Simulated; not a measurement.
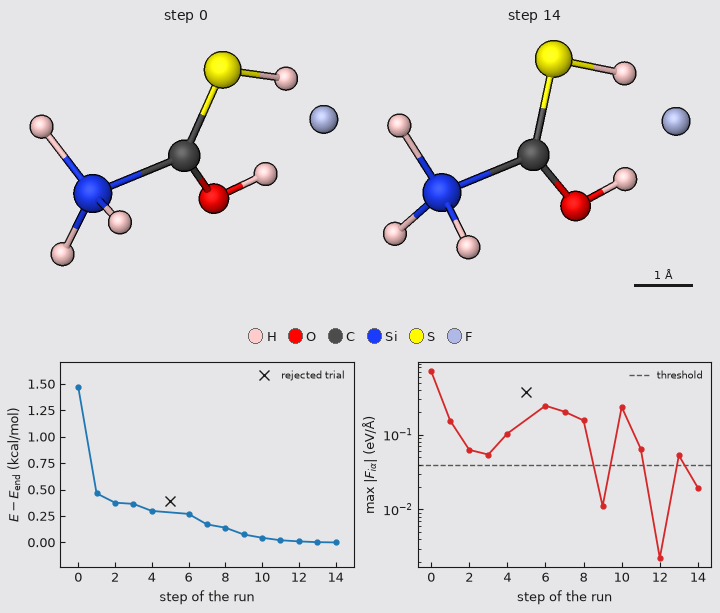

First and last geometry of a constrained relaxation of CH₅FOSSi, with the history of the run. Style: ball-and-stick. Shown at a tilt.

The reaction that was planned forms S5–H6, H1–F7 and breaks H1–O2, H6–F7 (atoms numbered from 1 in input order).

These are results of RKS PBE0-D4/def2-SVP, not measurements. (held fixed: the distance between atoms 5 (S) and 6 (H), the distance between atoms 1 (H) and 7 (F), the distance between atoms 1 (H) and 2 (O), the distance between atoms 6 (H) and 7 (F), counting from 1; force threshold 0.04 eV/Å; at most 150 steps)

Did the run converge, and what did it change?

Answer. It converged. The energy falls by 1.47 kcal/mol in 13 accepted moves (14 points after the start). Largest force component left free by the constraints: 0.71 eV/Å at the start, 0.019 eV/Å at the end. The line search rejected the trial step at point 5 of the run, counted from 0. The forces were under the threshold at step 9 (counted from 0), but the run went on from there. The atom that moves furthest after the best rigid fit is the S atom (0.58 Å). Largest moves by element: S 0.58 Å, H 0.49 Å, O 0.43 Å, F 0.11 Å, Si 0.03 Å, C 0.02 Å. Near-neighbour distances that change, for instance: H–Si 1.461 → 1.489 Å, C–S 1.687 → 1.692 Å. Bond angles that change, for instance: H–O–C 112.8° → 110.1°, H–Si–H 113.4° → 110.8°, C–Si–H 106.0° → 108.7°. Among other motions, groups turn about C–Si by about 40°.

Run time: the PBE0-D4/def2-SVP run behind this (10 atoms in its input) needed 63 s of wall time on 4 threads of Intel Xeon at 2.5 GHz. The command was `dft run in.yaml --threads 4 --pin off --events-out ev --progress --plain --max-ram 9574MiB`. The host was shared with other jobs. The program was a development build.
